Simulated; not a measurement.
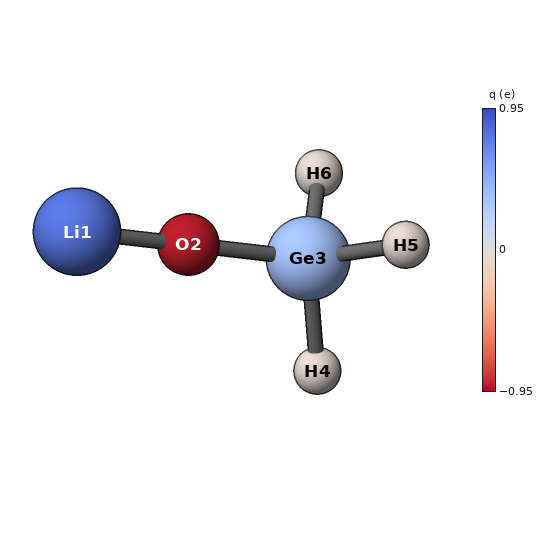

Atoms are coloured by their Mulliken charges. Computed geometry: PBE0-D4/def2-TZVP optimisation. No frequency run is at hand to confirm it as a minimum. Method: RKS PBE0-D4/def2-TZVP.

List the Mulliken charges.

```
atom  value (e)
 Li1       0.76
  O2      −0.90
 Ge3       0.33
  H4      −0.06
  H5      −0.06
  H6      −0.06
```

Mulliken values depend strongly on the basis set and can even reverse the polarity of a bond.

A run of the PBE0-D4/def2-TZVP relaxation behind this (6 atoms in its input) needed 12 s of wall time on 2 threads of Intel Xeon Platinum 8259CL. The host was shared, and the program was a development build.
